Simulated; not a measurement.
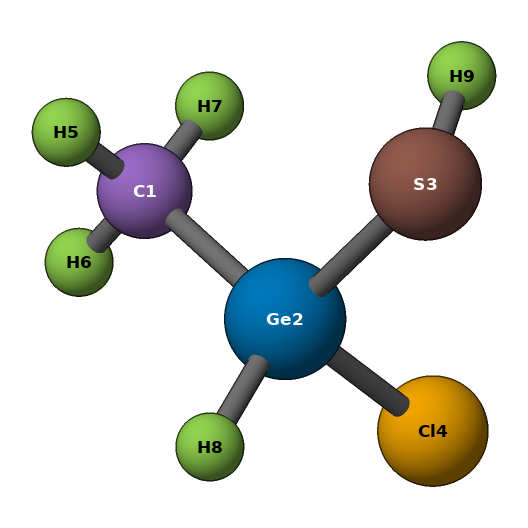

The questions are on Mulliken charges. The computed structure is the end point of a PBE0-D4/def2-TZVP optimisation. Properties computed with RKS B3LYP-D4/def2-TZVPP.

Q: Which atom carries the highest charge (most positive or least negative)?

A: Ge2 (0.50 e).

Q: And the lowest?

A: C1 (−0.35 e).

List the Mulliken charges.

```csv
atom,value (e)
C1,−0.35
Ge2,0.50
S3,−0.30
Cl4,−0.33
H5,0.12
H6,0.12
H7,0.11
H8,0.01
H9,0.11
```

Mulliken values depend strongly on the basis set and can even reverse the polarity of a bond.

Cost: the B3LYP-D4/def2-TZVPP single point behind this (9 atoms in its input) took 7.5 s on 2 threads of AMD EPYC 7R13. The host was shared with other jobs. The program was a development build.
